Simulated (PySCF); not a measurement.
```xyz
2

Si    0.0000    0.0000   -0.5518
O     0.0000    0.0000    0.9652
```

The calculation used PySCF, PBE0/6-311G(d,p), non-relativistic, at a bond length of 1.517 Å.

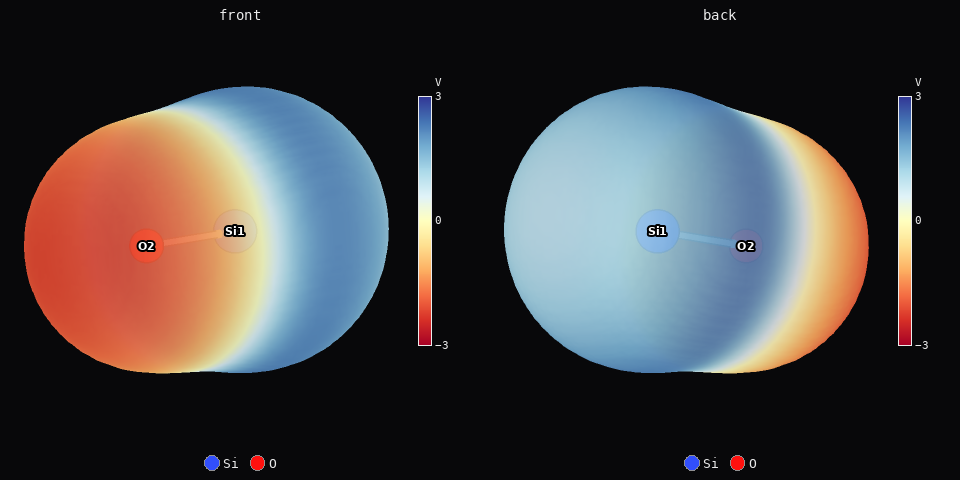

SiO. The electrostatic potential painted on the density surface at 0.004 e/bohr³, seen from the front and from behind; the colour scale runs from red (negative) to blue (positive).

### Describe the electrostatic potential map.

The most negative region (about −2.2 V) lies over O2, the most positive (about +2.2 V) over Si1. O2 is a likely acceptor of a hydrogen bond.
